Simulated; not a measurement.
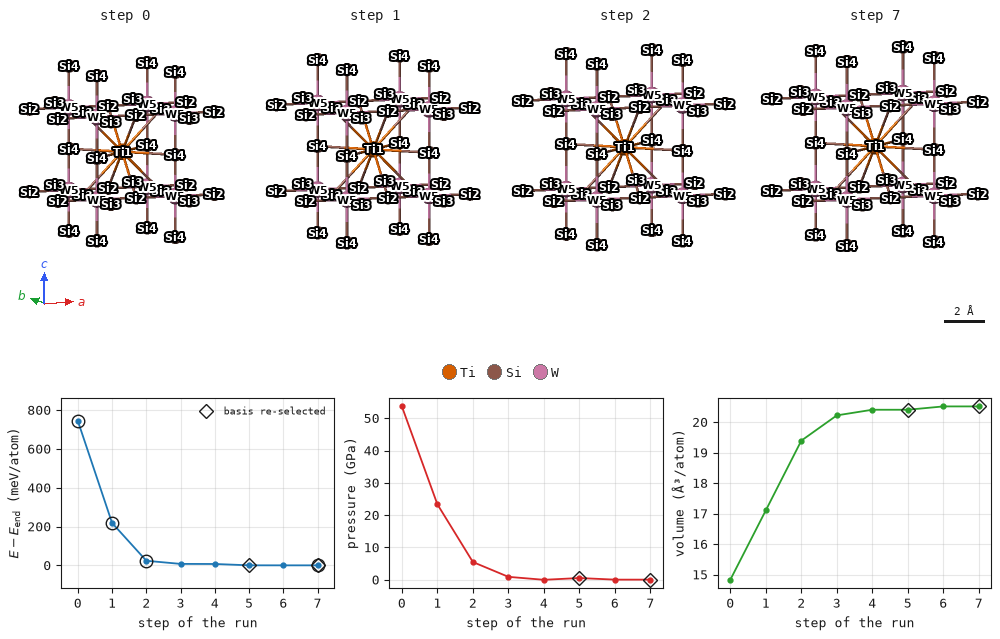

Frames of a relaxation of solid TiSi3W (a generated structure, set up in Pm-3m) (coarse preliminary run), marked on the history of the run. The picture is a ball-and-stick view of the cell of the calculation, seen slightly off an axis.

The calculation used DFT PBE, scalar-relativistic, plane waves, PAW. Settings: plane-wave cutoff 420 eV; k-point mesh 4 × 4 × 4; occupations gaussian; smearing width 0.1 eV; no spin polarisation; cell and atoms relaxed; force threshold 0.04 eV/Å; at most 70 steps.

> Describe the path.

No atom moves by more than 0.005 Å relative to the cell. Cell: a = b = c 4.201 → 4.681 Å (+11.4 %). Volume +38.3 %. Near-neighbour distances that change, for instance: Ti1–Si2 2.971 → 3.310 Å, Si2–Si3 2.971 → 3.310 Å, Si2–W5 2.101 → 2.341 Å. The space group stays Pm-3m (No. 221). The energy falls by 744 meV per atom in 5 accepted moves (7 points after the start). All forces vanish by symmetry, so only the cell relaxes. The pressure goes from 53.65 to 0.04 GPa. At 2 points the geometry stayed and the basis and grid were re-selected for the new cell (energy shift of 6.8 meV per atom at most each time). Cost: 15 s on 1 thread of Arm Neoverse V1, with other jobs on the host, peak memory 0.37 GiB. Energy changes below include the shifts from bases selected anew. From step 0 to 1: volume +15.3 %, energy −526 meV per atom. From step 1 to 2: volume +13.4 %, energy −195 meV per atom. From step 2 to 7: volume +5.8 %, energy −23.6 meV per atom.

```tsv
step	E − E(0), meV/atom	pressure, GPa	volume, Å³/atom	note
0	0.00	53.65	14.829	
1	-526.00	23.36	17.105	
2	-720.80	5.49	19.392	
3	-736.85	0.91	20.221	
4	-737.33	-0.01	20.406	
5	-744.17	0.54	20.406	same geometry, new basis
6	-744.35	0.04	20.515	
7	-744.37	0.04	20.515	same geometry, new basis
```

Limits of the set-up: the k-point mesh may be coarse for a cell with partly filled bands.
